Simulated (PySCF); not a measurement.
**Geometry relaxation of BH2 (part 3 of 3)**

BH2, multiplicity 2, SMILES [BH2]; HF/cc-pVTZ-DK, UHF, sfX2C (PySCF 2.14.0). The geometry comes from this level: GFN2-xTB symmetrised.

Geometry of the input (Å):
```
B  0.0620  -0.0392  0.0303
H  0.0792  1.1124  0.1627
H  -0.7437  -0.6920  -0.4879
```

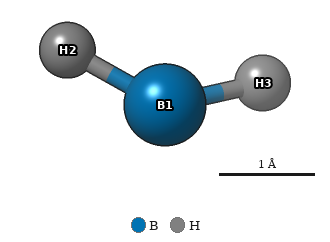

The geometry at step 6 of the log (ball-and-stick view, seen at an oblique angle; atoms are numbered from 1 in the order of the input).

### Trajectory as extended XYZ, continued
```
3
Properties=species:S:1:pos:R:3:forces:R:3 step=5 energy=-701.15548
B     0.0705   -0.0446    0.0345   -0.0002   0.0001  -0.0001
H     0.0824    1.1316    0.1665    0.0000  -0.0002   0.0000
H    -0.7555   -0.7058   -0.4960    0.0002   0.0001   0.0001
3
Properties=species:S:1:pos:R:3:forces:R:3 step=6 energy=-701.15548
B     0.0705   -0.0446    0.0345    0.0000   0.0000   0.0000
H     0.0824    1.1316    0.1665    0.0000   0.0000   0.0000
H    -0.7555   -0.7058   -0.4960    0.0000   0.0000   0.0000
```

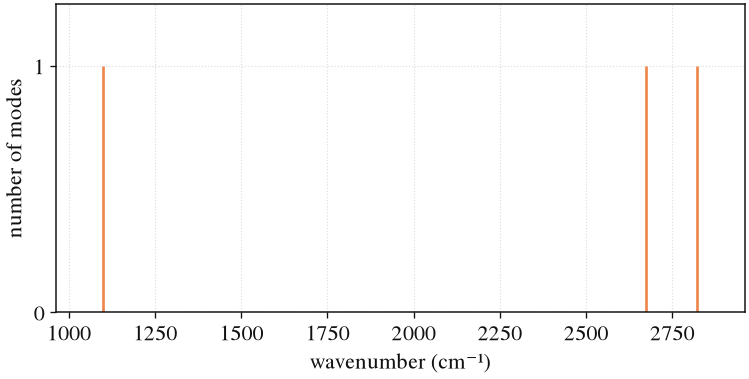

Harmonic vibrational wavenumbers from the force constants; neighbouring modes closer than 8 cm⁻¹ are counted in one stick. 3 modes from 1101 to 2822 cm⁻¹, none imaginary.

### Summary

| quantity | value |
| --- | --- |
| outcome | converged |
| total energy | −25.766988 hartree |
| basis functions | 58 |
| ⟨S²⟩ | 0.754 |
| zero-point energy | 0.015028 hartree |
| dipole moment | 0.43 D |
| wavenumbers, lowest and highest | 1101 and 2822 cm⁻¹ |
| hardware | 1 thread of Arm Neoverse V1, 24 GiB of memory available, shared host |
| wall time | 8.1 s |
| peak memory | 0.25 GiB |

### Remarks

Settings noted for this run: tied set to false; basis set to cc-pVTZ-DK (from cc-pVDZ-F12). Also noted for this run: the logged alpha LUMO, the gap or both are in doubt.
